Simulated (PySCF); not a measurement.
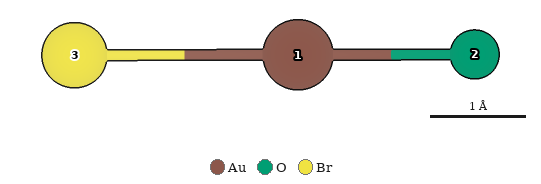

*The input geometry (ball-and-stick view, seen on its broad side; atoms are numbered from 1 in the order of the input). Sticks mark near contacts.*

Bond lengths as drawn: Au–Br 2.36 Å and Au–O 1.87 Å.

# Frequency calculation, with input and output: AuOBr

System: AuOBr.
Method: UKS-based B3LYP, Au def2-SVP with ECP60, O def2-SVP, Br def2-SVP; non-relativistic Hamiltonian with a scalar-relativistic core potential; density fitting (PySCF 2.14.0).

**Input file**
```python
from pyscf import gto, scf, dft
mol = gto.M(atom='''
Au    -0.532430    -0.000004    -0.061474
O     -2.385718    -0.000017    -0.275451
Br     1.812073     0.000013     0.209219''',
    basis={'Au': 'def2-SVP', 'O': 'def2-SVP', 'Br': 'def2-SVP'},
    ecp={'Au': 'def2-SVP'},
    charge=0, spin=0)
mf = dft.UKS(mol, xc='B3LYP')
mf.grids.atom_grid = (75, 302)
aux = {'Au': 'def2-universal-JKFIT', 'O': 'def2-universal-JKFIT', 'Br': 'def2-universal-JKFIT'}
mf = mf.density_fit(auxbasis=aux)
mf.conv_tol = 1e-09
mf.diis_space = 10
mf.max_cycle = 60
mf.verbose = 4
mf.kernel()
```

The script is an equivalent of the set-up of the self-consistent field. The run itself was carried out by a driver, which started from the orbitals of the step before it where there was one and computed the further properties.

Command:
```bash
OMP_NUM_THREADS=2 python axn.py task.json out
```

**Output**
```
init E= -2784.74014441428
  alpha nocc = 31  HOMO = -0.304650608099315  LUMO = -0.213485940525012
  beta  nocc = 31  HOMO = -0.304654292981755  LUMO = -0.213485940525012
  HOMO = -0.304650608099  LUMO = -0.213485940525  gap/eV = 2.48072
cycle= 1 E= -2784.74014441426  delta_E= 1.73e-11  |g|= 7.43e-06  |ddm|= 1.18e-05
  alpha nocc = 31  HOMO = -0.30465103364424  LUMO = -0.213485944686332
  beta  nocc = 31  HOMO = -0.304654511626578  LUMO = -0.213485944686332
  HOMO = -0.304651033644  LUMO = -0.213485944686  gap/eV = 2.48073
Extra cycle  E= -2784.74014441402  delta_E= 2.39e-10  |g|= 2.49e-05  |ddm|= 2.84e-05
converged SCF energy = -2784.74014441402  <S^2> = 1.0071766  2S+1 = 2.2424778
```

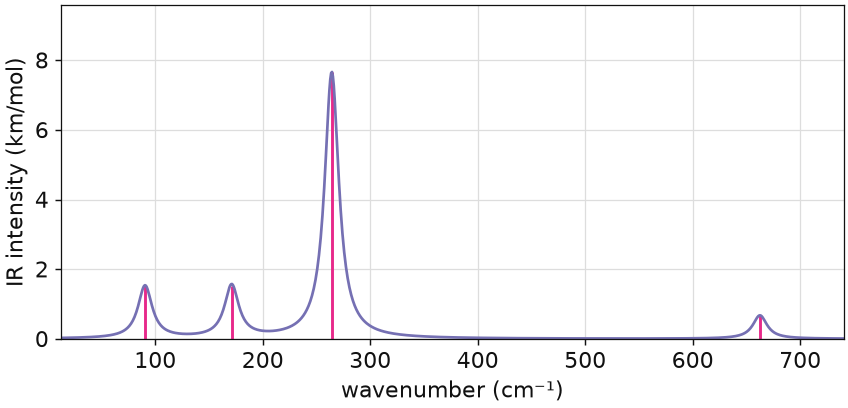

*Harmonic infrared spectrum, unscaled: sticks (degenerate modes added up, dark ones marked on the axis) with a Lorentzian envelope of 16 cm⁻¹ full width, scaled to the tallest stick.*

4 modes from 91 to 663 cm⁻¹, none imaginary. The strongest line is at 264 cm⁻¹ (7.7 km/mol). All modes, in cm⁻¹ (km/mol): 91 (1.5), 171 (1.5), 264 (7.7), 663 (0.7). The two bends of a linear molecule should be equal; they aren't, because the electronic state found breaks the axial symmetry.

**Results in brief**

```csv
quantity,value
outcome,converged
total energy,−2784.740144 hartree
⟨S²⟩,1.007
HOMO,−8.29 eV
LUMO,−5.81 eV
zero-point energy,0.002707 hartree
dipole moment,0.25 D
"wavenumbers, lowest and highest",91 and 663 cm⁻¹
hardware,"2 threads of Arm Neoverse N1, 98 GiB of memory available, shared host"
wall time,62 s (CPU time 1.9 min)
peak memory,0.91 GiB
```

**Remarks**

Checks after the run noted: the SCF density has lower symmetry than the nuclear frame; spin contamination. ⟨S²⟩ is 1.01 against 0.00 for a pure state: the solution is spin-contaminated.
